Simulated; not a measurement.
# FH5OSi2 (SMILES O[SiH2][SiH2]F): what the fields show

Input file:

```
crystal:
  periodic: [false, false, false]
  atoms:
    - { symbol: O, position_ang: [-0.2368, 1.6053, -1.1021] }
    - { symbol: Si, position_ang: [0.5868, 0.5803, -0.1847] }
    - { symbol: Si, position_ang: [2.42425, -0.34182, -1.28567] }
    - { symbol: F, position_ang: [3.18635, -1.34362, -0.19017] }
    - { symbol: H, position_ang: [0.2059, 2.4151, -1.4586] }
    - { symbol: H, position_ang: [0.97708, 1.35518, 1.01774] }
    - { symbol: H, position_ang: [-0.37367, -0.46924, 0.29985] }
    - { symbol: H, position_ang: [1.97431, -1.12489, -2.41279] }
    - { symbol: H, position_ang: [3.34772, 0.66353, -1.69352] }
basis:
  gaussian: { orbitals: def2-SVP }
hamiltonian:
  xc: b3lyp
  dispersion: d4
relax:
  f_tol: 0.015
  max_steps: 40
output:
  orbitals: {}
```

Command:

```sh
dft run input.yaml --threads 1 --pin off --max-ram 2048MiB --backend cpu --events-out ev --progress --plain --runs-dir out
```

The fields are those of the relaxed geometry.

These are results of an electronic-structure code, RKS B3LYP-D4/def2-SVP, not measurements.

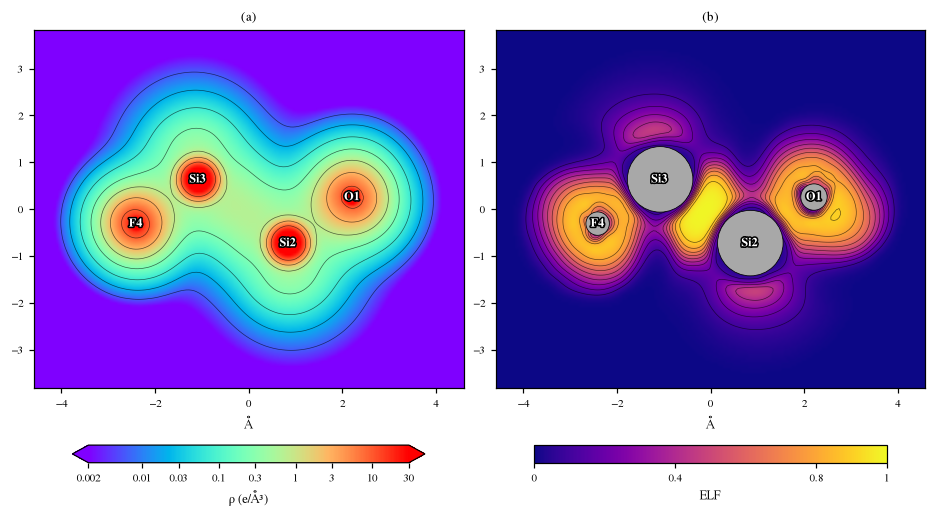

Figure 1. (a) electron density; (b) electron localisation function on the plane of atoms O1, Si2 and Si3. Grey discs cover the atomic cores in the ELF map.

### Describe what can be read from this map.

- Atoms in the plane: O, Si and F.
- Si–F (1.64 Å): the density is about 0.97 e/Å³ at the midpoint; the ELF peaks at about 0.85 in the valence shell of F, 0.6 Å from its nucleus, and is about 0.50 at the midpoint.
- Si–O (1.68 Å): ρ at the midpoint is about 1 e/Å³; the ELF peaks at about 0.85 between the atoms, as expected for a shared but strongly polarised pair.
- Si–Si (2.36 Å): the density is about 0.67 e/Å³ at the midpoint; the ELF peaks at about 1 between the atoms; a covalent bond.
- The ELF also peaks beside F4 and O1, away from the bonds: lone-pair regions.

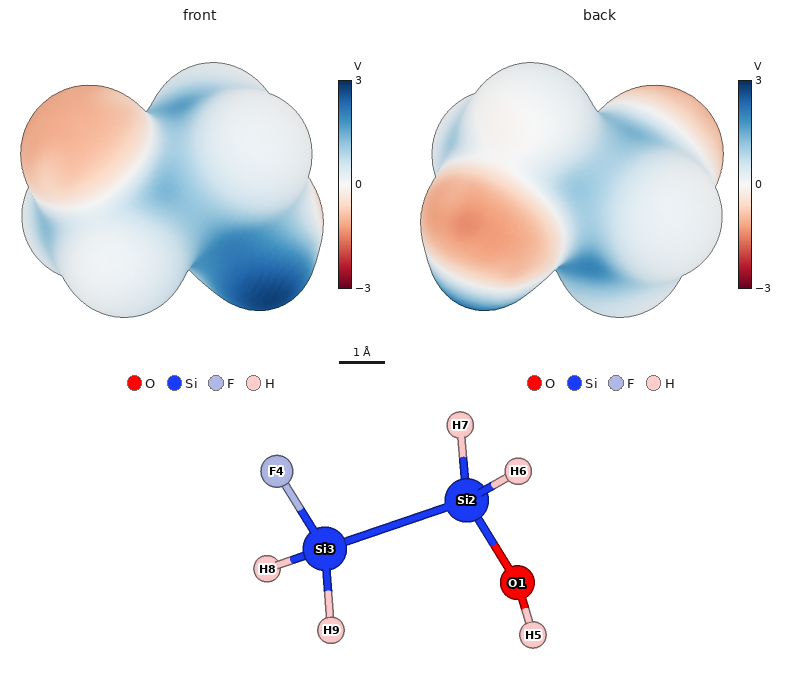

Figure 2. The molecular electrostatic potential painted on the density surface at 0.002 e/bohr³, seen from the front and from behind; red is negative and blue positive. The bare structure is drawn below in the same view.

### Which sites attract a positive test charge, and which a negative one?

A positive charge is drawn to the negative regions and a negative charge to the positive ones. The most negative region (about −1.3 V) lies over O1, the most positive (about +2.7 V) over H5. O1 is a likely acceptor of a hydrogen bond.

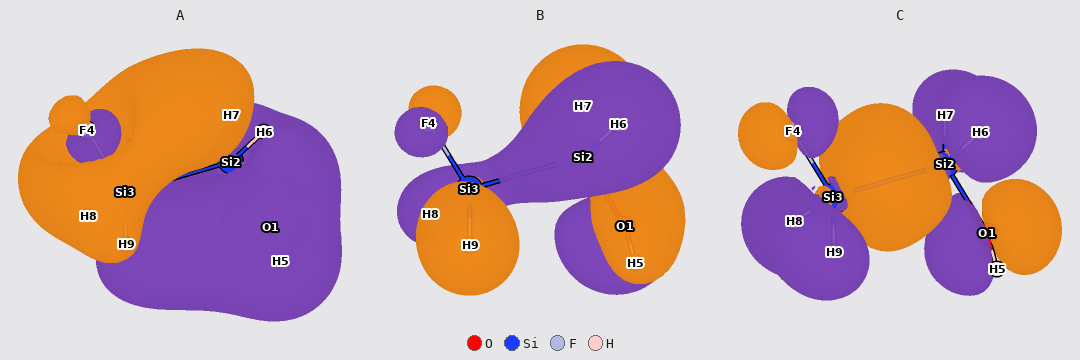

Figure 3. Three frontier orbitals at ±0.06 Å⁻³ᐟ² (orange and purple are the two phases), in no order.

### Order the three orbitals by energy and name them.

B is the HOMO−1 (−8.99 eV). Its weight (Hirshfeld) is mainly on O1 (about 30 %), Si2 (about 25 %), H6 (about 15 %) and H7 (about 15 %). C is the HOMO (−7.59 eV). By Hirshfeld shares it lies mainly on Si3 (about 25 %), Si2 (about 25 %), O1 (about 20 %), F4 (about 5 %) and H6 (about 5 %). A is the LUMO (−0.94 eV). By Hirshfeld shares it lies mainly on Si3 (about 35 %), Si2 (about 30 %), O1 (about 10 %), F4 (about 5 %) and H5 (about 5 %).

### What is the HOMO–LUMO gap?

6.65 eV between the orbital energies.

The B3LYP-D4/def2-SVP relaxation behind this (9 atoms in its input) took 41 s on one thread of Intel Xeon Platinum 8488C (Sapphire Rapids), with a peak memory of 0.18 GiB. The host was shared, so the time is rough. The program was a development build.
